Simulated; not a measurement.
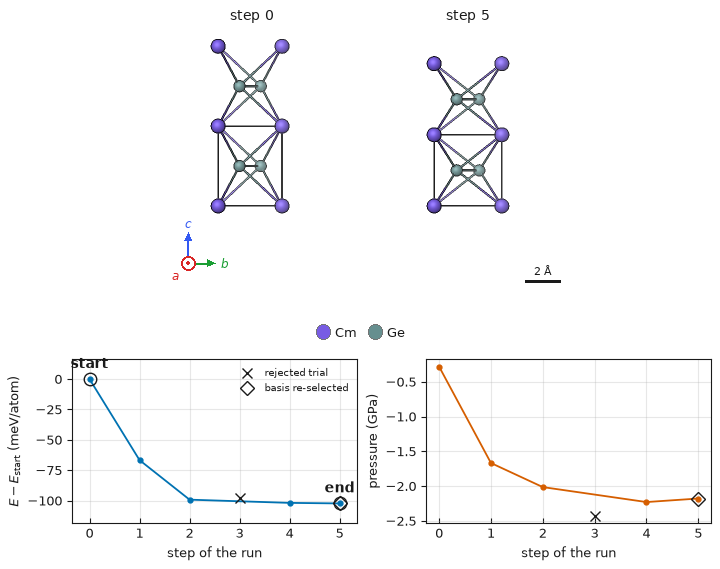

First and last geometry of a relaxation of a crystal of CmGe2 (built on the AlB2 type) (coarse preliminary run), with the history of the run. A ball-and-stick model of the cell of the calculation, repeated 1 × 1 × 2 with one cell outlined, seen along the a axis.

The calculation used an electronic-structure code, DFT PBE+U, scalar-relativistic, plane waves, PAW. Set-up: plane-wave cutoff 420 eV; k-point mesh 6 × 6 × 4; occupations gaussian; smearing width 0.05 eV; U Cm 4.0 eV; collinear spin; cell relaxed at fixed volume; force threshold 0.04 eV/Å; at most 40 steps.

Question: Read the history and describe the run.

Answer: It converged. No atom moves by more than 0.005 Å relative to the cell. The drawn cell changes at constant volume: a = b 4.231 → 4.482 Å (+5.9 %), c 4.581 → 4.081 Å (−10.9 %). Among the contacts that change: Ge–Ge 2.443 → 2.588 Å, Cm–Ge 3.348 → 3.295 Å. The space group stays P6/mmm (No. 191). The energy falls by 102 meV per atom in 3 accepted moves (5 points after the start). All forces vanish by symmetry, so only the cell relaxes. The pressure goes from −0.28 to −2.18 GPa. The line search rejected the trial step at point 3 of the run. At 1 point the geometry stayed and the basis and grid were re-selected for the new cell (energy shift of 0.5 meV per atom at most each time). The run may lie on a higher electronic state than the lowest, so the end point isn't shown to be the ground-state structure. The run took of the order of 20 core-seconds on a shared host.

| step | E − E(0), meV/atom | pressure, GPa | note |
| --- | --- | --- | --- |
| 0 | 0.00 | -0.28 |  |
| 1 | -66.64 | -1.67 |  |
| 2 | -99.14 | -2.01 |  |
| 3 | -98.00 | -2.43 | rejected |
| 4 | -101.78 | -2.23 |  |
| 5 | -102.24 | -2.18 | same geometry, new basis |
